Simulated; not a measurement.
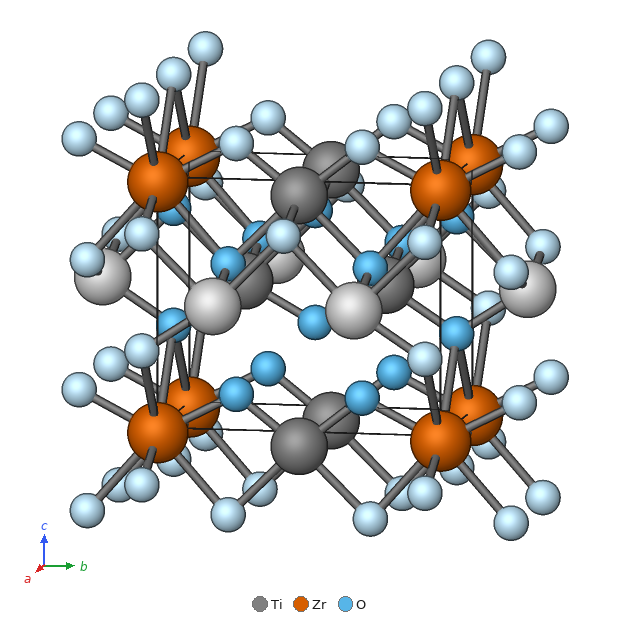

Ball-and-stick drawing of the structure, looking slightly off an axis. One conventional unit cell is outlined, and atoms on its boundary appear in each equivalent place. The first bonded neighbours in the surrounding cells are also shown, in fainter colours.

ZrTi₃O₈, space group Pmm2 (No. 25), a = 3.703 Å, b = 6.336 Å, c = 5.582 Å, α = 90.00°, β = 90.00°, γ = 90.00°. It goes back to a structure type filled with these elements by a generator (whether the compound takes this form wasn't checked). Earlier steps of the study, as a rule a relaxation of our own, may have changed the cell and positions, so they can lie some per cent off the listed ones. The program was used for an electronic-structure calculation on it.

This one geometry was computed with an electronic-structure code (DFT, plane waves, PAW) at five levels of theory: HSE06, r2SCAN, PBE, PBE with spin-orbit coupling and PBE0. It was relaxed beforehand with r2SCAN.

Question: Which level gives the highest pressure at this volume, and what does that say about its equilibrium volume?

Answer: Highest: PBE (4.7 GPa) and PBE with spin-orbit coupling (4.7 GPa), which points to the largest equilibrium volume. Lowest, with the smallest volume: HSE06 (-2.5 GPa) and PBE0 (-2.6 GPa). Levels within 0.5 GPa of each other can't be told apart.

Question: How does the band gap change with the level of theory?

Answer: PBE with spin-orbit coupling: a gap of 2.81 eV, indirect; PBE: a gap of 2.81 eV, indirect; r2SCAN: a gap of 3.19 eV, indirect; HSE06: a gap of 4.35 eV, indirect; PBE0: a gap of 5.11 eV, indirect.

Question: Collect the results in a table.

Answer:
| level | cutoff (eV) | k-mesh of the run's cell | gap (eV) | pressure (GPa) |
| --- | --- | --- | --- | --- |
| HSE06 | 420 | 4×2×4 | 4.35 | -2.5 |
| r2SCAN | 500 | 8×4×6 | 3.19 | 0.0 |
| PBE | 420 | 8×4×6 | 2.81 | 4.7 |
| PBE with spin-orbit coupling | 420 | 8×4×6 | 2.81 | 4.7 |
| PBE0 | 420 | 4×2×4 | 5.11 | -2.6 |

Gaps are taken on the k-mesh or band path of each run.

Time and hardware: 5 timed runs behind this (inputs of 12 atoms) took 11 s to 2.2 min of wall time each (median 17 s), on one NVIDIA H100 GPU, with 2 threads of AMD EPYC 7R13 (Zen 3). For example: r2SCAN single point, 11 s; PBE band structure, 17 s; HSE06 single point, 70 s; PBE0 single point, 2.2 min. The times give a sense of scale, and aren't a controlled comparison. The hosts were shared, so the times are rough. The program was a development build.
